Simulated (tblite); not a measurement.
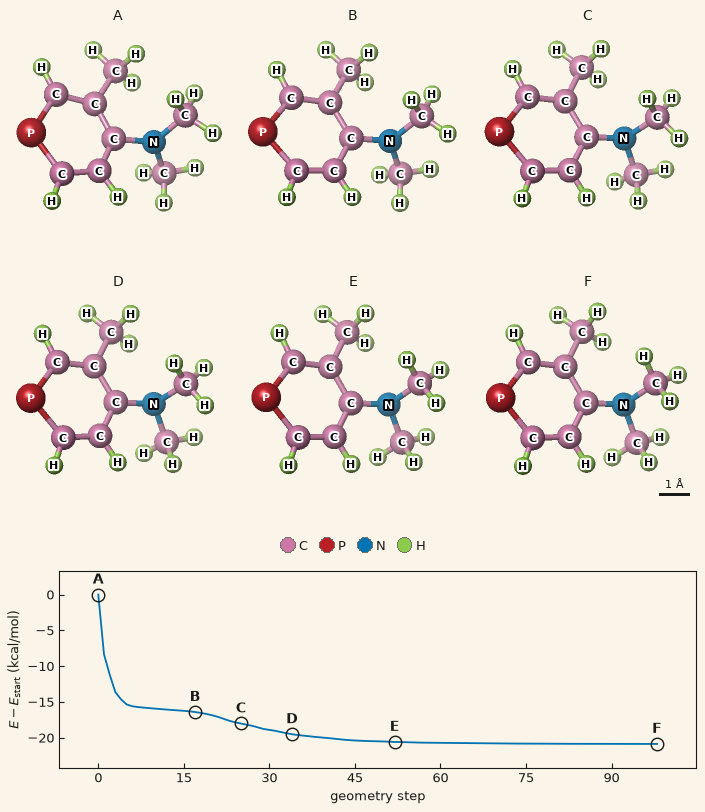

Frames of a relaxation of C₈H₁₂NP, marked on the history of the run. Style: ball-and-stick. Shown at a tilt.

All numbers below come from GFN2-xTB geometry optimisation, gas phase (tblite 0.8.0). 

Question: What happens along the run?

Answer: An H atom moves most after the best rigid fit: 0.82 Å. Largest moves by element: H 0.82 Å, N 0.33 Å, C 0.26 Å, P 0.18 Å. Some distances before and after: C–C 1.363 → 1.407 Å, C–H 1.124 → 1.085 Å, C–H 1.135 → 1.100 Å, C–P 1.767 → 1.733 Å. Among the angles between lasting bonds that change: C–C–P 114.7° → 127.6°, C–P–C 110.9° → 98.9°, P–C–C 115.7° → 125.4°. The energy falls by 20.9 kcal/mol in 98 geometry steps. Cost: 1.4 s on 1 thread of Arm Neoverse N1, on a shared host. From step 0 to 17: an H atom moves most (0.15 Å), energy −16.4 kcal/mol. From step 17 to 25: an H atom moves most (0.28 Å), energy −1.60 kcal/mol. From step 25 to 34: H atoms move most (0.24 Å), energy −1.51 kcal/mol. From step 34 to 52: H atoms move most (0.21 Å), energy −1.07 kcal/mol. From step 52 to 98: an H atom moves most (0.23 Å), energy −0.28 kcal/mol.

```
step  E − E(0), kcal/mol
   0                0.00
   1               -8.33
   2              -11.17
   3              -13.63
   4              -14.64
   5              -15.35
   6              -15.60
   7              -15.71
   8              -15.79
   9              -15.86
  10              -15.93
  15              -16.23
  19              -16.68
  24              -17.84
  29              -18.77
  33              -19.36
  38              -19.88
  42              -20.18
  47              -20.45
  52              -20.58
  56              -20.67
  61              -20.71
  66              -20.75
  70              -20.78
  75              -20.81
  79              -20.83
  84              -20.84
  89              -20.85
  93              -20.86
  98              -20.86
```
